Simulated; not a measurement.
# Plane spacings at the Pt(111) surface

A slab of four planes of Pt, cut to show its Pt(111) face. The atoms were relaxed with PBE. Deeper planes are drawn paler.

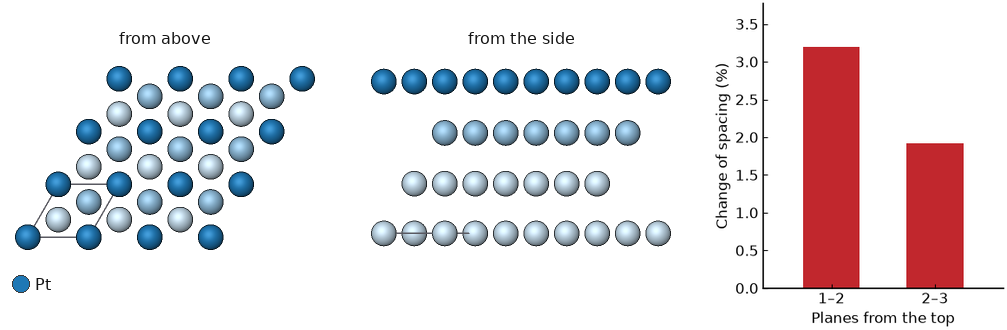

Before relaxing, all planes stood 2.263 Å apart, as in the crystal. The two lowest planes were held in place. The outermost spacing grows to 2.336 Å, by 3.2 %, and the one below it grows by 1.9 %. A surface atom has nine nearest neighbours, an atom inside the crystal twelve. The slab is thin and keeps the crystal's measured lattice constant in the plane, not the one that PBE would give, so the percentages describe this slab better than a thick crystal.

Measured cost: 17 s on 4 threads of Arm Neoverse V1, shared host (relaxation of atoms, PBE, Pt, 4 atoms, k-mesh 12×12×1, cutoff 420 eV).
